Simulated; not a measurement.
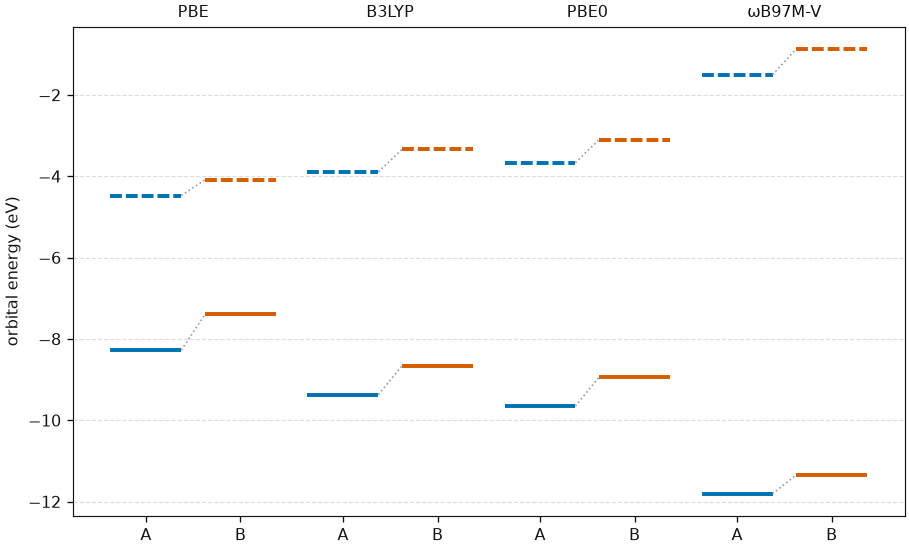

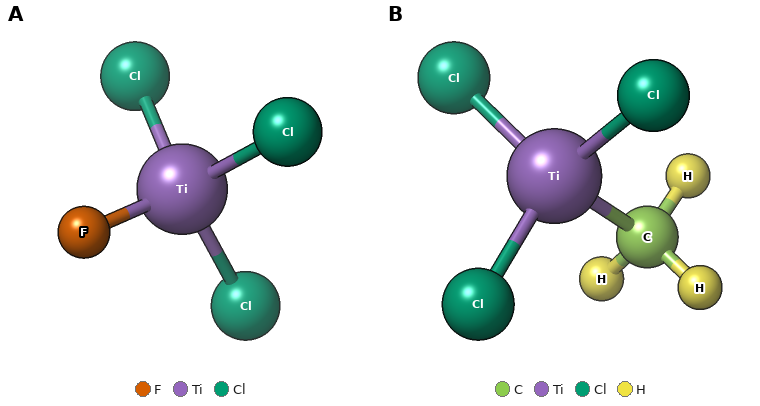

One change: A, TiCl₃F (SMILES [F][Ti]([Cl])([Cl])[Cl]), becomes B, CH₃Cl₃Ti (SMILES [CH3][Ti]([Cl])([Cl])[Cl]). F on Ti is replaced by CH₃. HOMO (solid) and LUMO (dashed) computed in def2-TZVPP at PBE0-D4/def2-TZVP geometries, both minima by their frequencies, gas phase.

**What does the change do to HOMO and LUMO?**

PBE: the HOMO rises by 0.88 eV, the LUMO rises by 0.39 eV, and the separation goes from 3.80 to 3.31 eV. B3LYP: the HOMO rises by 0.71 eV, the LUMO rises by 0.55 eV, and the separation goes from 5.48 to 5.32 eV. PBE0: the HOMO rises by 0.72 eV, the LUMO rises by 0.57 eV, and the separation goes from 5.99 to 5.84 eV. ωB97M-V: the HOMO rises by 0.46 eV, the LUMO rises by 0.63 eV, and the separation goes from 10.30 to 10.47 eV.

**Do the functionals agree on the effect?**

They agree on the direction for both levels; the HOMO shift lies between 0.46 and 0.88 eV and the LUMO shift between 0.39 and 0.63 eV, while the separations themselves differ by up to 7.2 eV between functionals.
